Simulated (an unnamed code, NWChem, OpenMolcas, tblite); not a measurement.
## A small benchmark: dipole moment

6 molecules with halogens; the dipole moment in D, computed less measured. Shapes, held fixed at every level: PBE0-D4/def2-TZVP. No vibrational averaging. Dipoles are compared by magnitude; molecules under 1 D, whose direction can flip, are left out. Programs: unnamed code, NWChem 7.3.0, OpenMolcas 26.06, tblite 0.8.0. A level may come from different programs for different species; with the same settings they agree closely. Measured values: NIST CCCBDB.

Levels: A = GFN2-xTB; B = HF/def2-SVP; C = r2SCAN-D4/def2-TZVPP; D = PBE0/def2-SVP.

```tsv
molecule	measured	A	B	C	D
CHFO (formyl fluoride)	2.02	+0.04	+0.44	+0.02	-0.01
SO2F2 (sulfuryl fluoride)	1.12	-0.23	+0.01	+0.02	-0.08
C2HF3 (trifluoroethylene)	1.40	+0.42	+0.16	-0.26	-0.19
C2H3F3 (1,1,1-trifluoroethane)	2.32	+0.72	+0.26	-0.09	-0.11
C2H4F2 (1,1-difluoroethane)	2.27	+0.61	+0.25	-0.13	-0.13
C2H5Br (bromoethane)	2.03	+1.95	+0.26	+0.18	+0.01
```

(1) Sum up the errors.

Results:

(1) 
```csv
level,kind,mean error,mean absolute error,worst case
GFN2-xTB,semi-empirical,+0.585,0.662,C2H5Br
HF/def2-SVP,Hartree–Fock,+0.230,0.230,CHFO
r2SCAN-D4/def2-TZVPP,meta-GGA,-0.043,0.117,C2HF3
PBE0/def2-SVP,global hybrid,-0.085,0.088,C2HF3
```

On this set PBE0/def2-SVP has the smallest mean absolute error and GFN2-xTB the largest. GFN2-xTB is too high in 5 of 6; HF/def2-SVP is too high in 6 of 6; PBE0/def2-SVP is too low in 5 of 6. The levels differ in basis as well as in method. The tabulated value of C2HF3 is in doubt (older tables, estimates, or at odds with other calculations) and kept here. Over the 5 molecules whose values aren't doubted the mean absolute errors are A 0.710; B 0.244; C 0.088; D 0.068. The smallest two are near a tie. Relativity is left out for Br. The set is small.

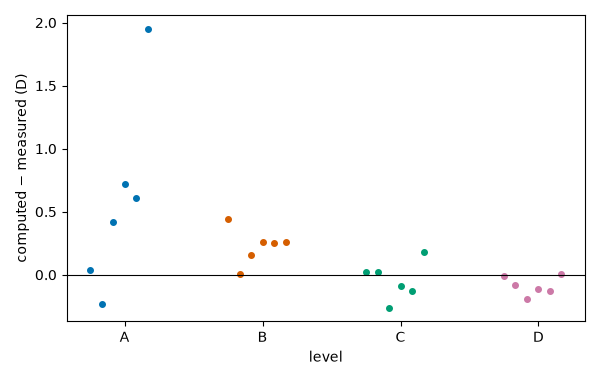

Errors of each level, one point a molecule.

Cost: PBE0-D4/def2-TZVP vibrational analysis in the unnamed code (6 runs, 4 to 8 atoms), 5.5 to 87 s each on 2 to 4 threads. The times give a sense of scale. Some hosts were shared, so the times are rough. The unnamed code was a development build.
